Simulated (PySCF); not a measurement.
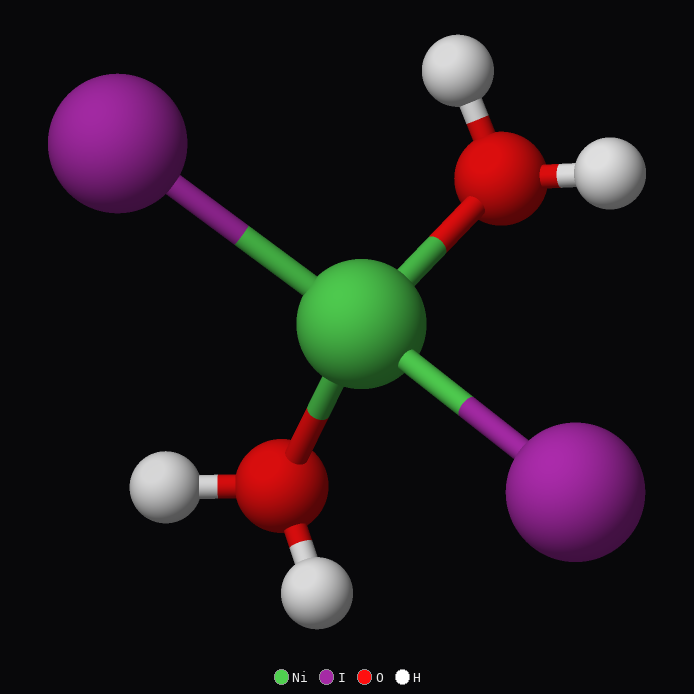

State: neutral, triplet. The geometry was computed by an optimisation with PBE0-D3(BJ)/def2-SVP. No frequency run is at hand to confirm it as a minimum. Other spin states may lie lower. Properties computed with PBE0-D3(BJ)/def2-SVP, gas phase, core potentials on I (PySCF 2.14.0).

Give the rotational constants at this level.

2.285, 0.312, 0.307 GHz.

Give the ⟨S²⟩ of the determinant at this level.

2.004.

The run warned: 1 SCF steps did not converge.

Run time: the PBE0-D3(BJ)/def2-SVP geometry optimisation behind this (9 atoms in its input) took 7.9 min of wall time on one thread (processor not recorded).
